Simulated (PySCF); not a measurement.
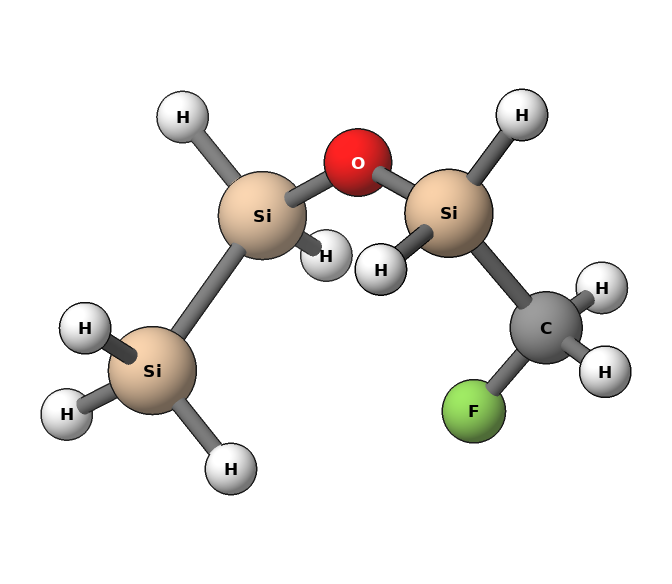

Figure drawn from computed geometries.

Rendered structure (ball-and-stick style). Every bond is drawn as one stick, whatever its order.

Identify the structure.

It has 15 atoms: 1 carbon, 9 hydrogen, 1 fluorine, 1 oxygen and 3 silicon (CH₉FOSi₃). SMILES: `FC[SiH2]O[SiH2][SiH3]`. It has no ring. Among its groups: C–F bond, Si–H bond, Si–O bond. The point group is C1. Coordination: 1 C tetrahedral; 3 Si tetrahedral; 1 O bent.

The PBE0-D3(BJ)/def2-SVP geometry optimisation behind this (15 atoms in its input) needed 1.7 min (wall time) on one thread (processor not recorded).
